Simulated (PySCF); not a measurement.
# C3H11NOSi3: what the fields show

```
atom    x (Å)    y (Å)    z (Å)
   N   2.0332   3.3252   0.2435
   C   1.9537   2.2152   0.5205
  Si   1.8176   0.3783   0.9015
  Si   3.4817  -0.8650  -0.0791
   O   0.4888  -0.2096   0.1911
   C  -0.8533   0.1942   0.2784
   C  -1.7033  -0.6521  -0.6474
  Si  -3.5471  -0.1968  -0.5693
   H   1.6679   0.4274   2.3681
   H   3.6290  -0.6514  -1.5215
   H   3.3055  -2.3057   0.1274
   H   4.7504  -0.4907   0.5501
   H  -1.1896   0.0889   1.3167
   H  -0.9253   1.2544   0.0090
   H  -1.5600  -1.7009  -0.3813
   H  -1.3251  -0.5344  -1.6642
   H  -4.2705  -1.0649  -1.4985
   H  -4.0399  -0.4088   0.7933
   H  -3.7235   1.2060  -0.9456
```

Geometry: GFN2-xTB.

These are results of PBE0/pcSseg-1, SCF density, gas phase, non-relativistic (PySCF), not measurements.

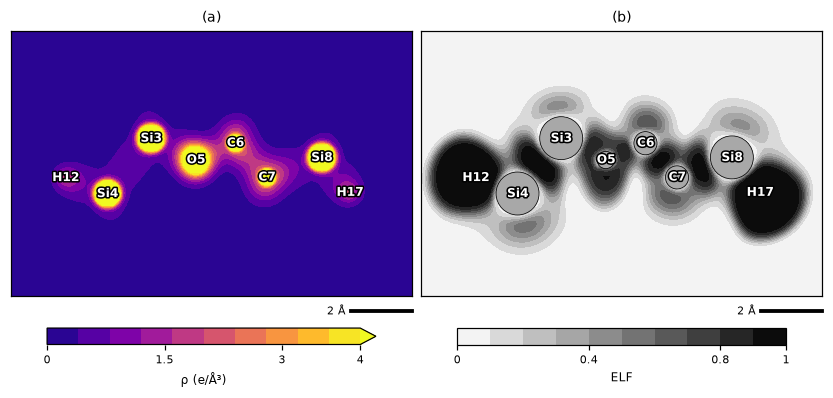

Figure 1. (a) total electron density; (b) electron localisation function on the plane of atoms C7, Si8 and H17. Grey discs cover the atomic cores in the ELF map.

> Read the bonding off the picture.

Atoms in the plane: Si, O, C and H. C–O (1.40 Å): ρ at the midpoint is about 2 e/Å³, with its minimum of 1.7 e/Å³ about 0.5 Å from C; the ELF peaks at about 0.85 between the atoms (a polar covalent bond). C–C (1.52 Å): ρ at the midpoint is about 1.7 e/Å³; the ELF peaks at about 0.95 between the atoms; a covalent bond. Si–O (1.62 Å): the density is about 1.2 e/Å³ at the midpoint; the ELF peaks at about 0.85 between the atoms (a short, strongly polar bond). C–Si (1.90 Å): the density is about 0.91 e/Å³ at the midpoint; the ELF peaks at about 0.95 between the atoms: a shared electron pair. Si–Si (2.30 Å): ρ at the midpoint is about 0.7 e/Å³; the ELF peaks at about 1 between the atoms; a covalent bond. The ELF also peaks beside O5, away from the bonds: lone-pair regions.

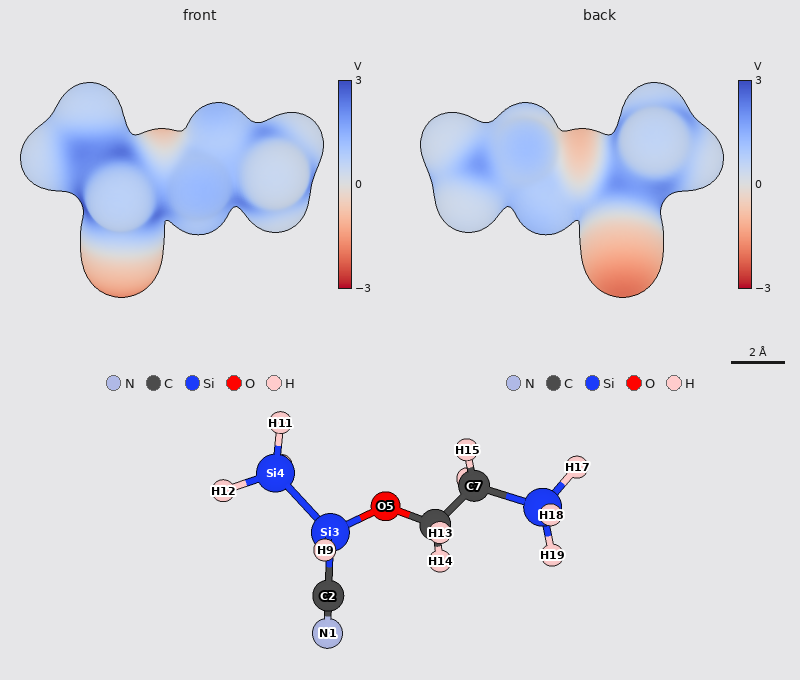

Figure 2. The electrostatic potential painted on the density surface at 0.004 e/bohr³, seen from the front and from behind; the colour scale runs from red (negative) to blue (positive). The bare structure is drawn below in the same view.

> Describe the electrostatic potential map.

The most negative region (about −1.9 V) lies over N1, the most positive (about +2.6 V) over Si3. N1 is a likely acceptor of a hydrogen bond.

Cost: the PBE0/pcSseg-1 NMR shielding run behind this (19 atoms in its input) took 57 s of wall time on one thread of Arm Neoverse V1, with a peak memory of 0.95 GiB. The host was shared with other jobs, which can slow a run.
